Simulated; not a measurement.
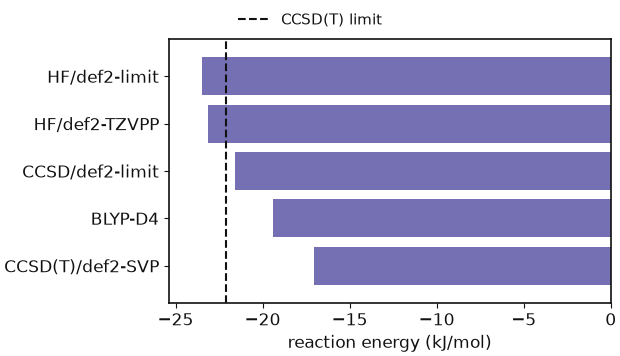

Electronic reaction energy of C₂H₁₀Si₂ (CC[SiH2][SiH3]) + PH₃ (P) → C₂H₉PSi (CC[SiH2]P) + SiH₄ ([SiH4]) (SMILES in brackets) at several levels (functionals in def2-TZVPP unless a basis is named), isolated molecules at PBE0-D4 triple-zeta geometries, minima by their frequencies, no zero-point or thermal terms. The line is frozen-core CCSD(T) at the basis limit (MP2 extrapolated from triple and quadruple zeta, plus CCSD(T) less MP2 in a smaller set). The distance of CCSD(T)/def2-SVP to the limit includes basis error.

### Which level comes closest to the line (CCSD(T) limit), and which misses most?

Closest CCSD/def2-limit (−21.6 kJ/mol), against −22.1 kJ/mol; farthest CCSD(T)/def2-SVP (−17.0 kJ/mol).

### Give the values.

```
           level  kJ/mol  less CCSD(T) limit
   HF/def2-limit   −23.5                −1.4
   HF/def2-TZVPP   −23.2                −1.0
 CCSD/def2-limit   −21.6                 0.5
         BLYP-D4   −19.4                 2.7
CCSD(T)/def2-SVP   −17.0                 5.1
   CCSD(T) limit   −22.1                 0.0
```

Caveats: one conformer of each flexible molecule.
